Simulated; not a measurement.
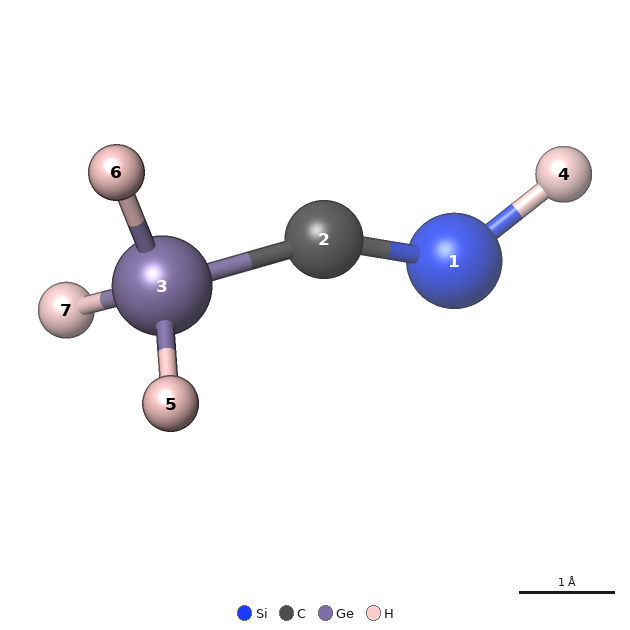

Orthographic view. Atoms fade into the background with distance from the viewer. Computed geometry: PBE0-D4/def2-TZVP optimisation. No frequency run is at hand to confirm it as a minimum.

Give the distance matrix in Å.

| atom | Si1 | C2 | Ge3 | H4 | H5 | H6 | H7 |
| --- | --- | --- | --- | --- | --- | --- | --- |
| Si1 | 0.00 |  |  |  |  |  |  |
| C2 | 1.64 | 0.00 |  |  |  |  |  |
| Ge3 | 3.46 | 1.91 | 0.00 |  |  |  |  |
| H4 | 1.48 | 2.82 | 4.73 | 0.00 |  |  |  |
| H5 | 4.16 | 2.86 | 1.54 | 5.48 | 0.00 |  |  |
| H6 | 4.40 | 2.76 | 1.54 | 5.38 | 2.50 | 0.00 |  |
| H7 | 4.15 | 2.85 | 1.54 | 5.48 | 2.51 | 2.51 | 0.00 |

Timing: the PBE0-D4/def2-TZVP relaxation behind this (7 atoms in its input) took 59 s of wall time on 2 threads of Arm Neoverse V2. The host was shared, and the program was a development build.
